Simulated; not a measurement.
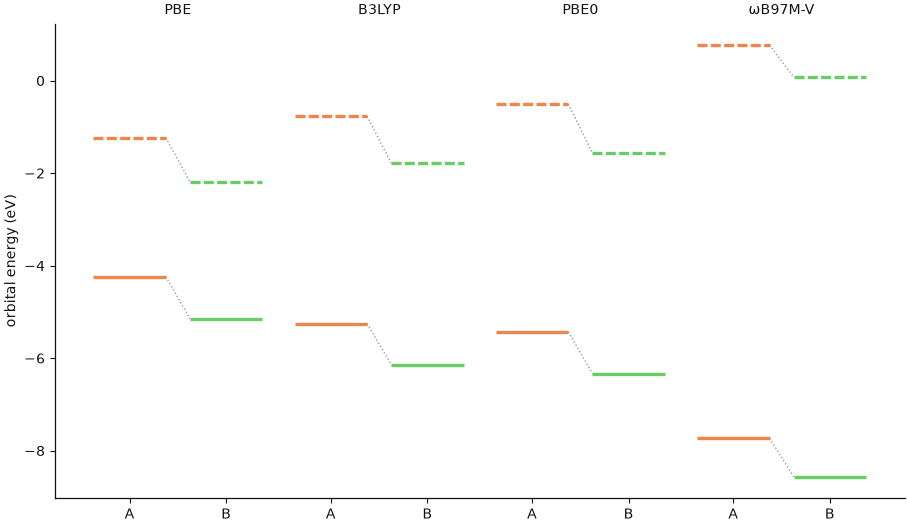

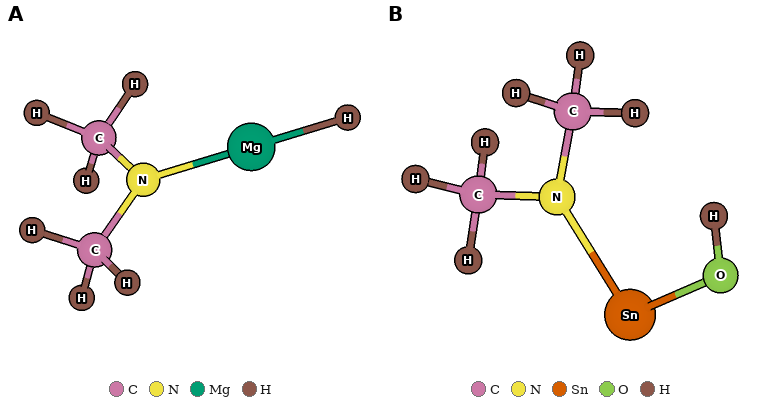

One change: A, C₂H₇MgN (SMILES C[N](C)[MgH]), becomes B, C₂H₇NOSn (SMILES C[N](C)[Sn][OH]). MgH on N is replaced by SnHO (bound through Sn). HOMO (solid) and LUMO (dashed) computed in def2-TZVPP at PBE0-D4/def2-TZVP geometries, both minima by their frequencies, gas phase. Empty levels above zero depend strongly on the basis.

What does the change do to HOMO and LUMO?

PBE: the HOMO falls by 0.92 eV, the LUMO falls by 0.96 eV, and the separation goes from 3.00 to 2.96 eV. B3LYP: the HOMO falls by 0.88 eV, the LUMO falls by 1.01 eV, and the separation goes from 4.48 to 4.36 eV. PBE0: the HOMO falls by 0.90 eV, the LUMO falls by 1.06 eV, and the separation goes from 4.93 to 4.77 eV. ωB97M-V: the HOMO falls by 0.83 eV, the LUMO falls by 0.69 eV, and the separation goes from 8.50 to 8.64 eV.

Do the functionals agree on the effect?

They agree on the direction for both levels; the HOMO shift lies between −0.92 and −0.83 eV and the LUMO shift between −1.06 and −0.69 eV, while the separations themselves differ by up to 5.7 eV between functionals.

Caveats: core potentials past krypton; spin-orbit coupling is left out, and with Sn it can shift these values; one conformer of each flexible molecule.
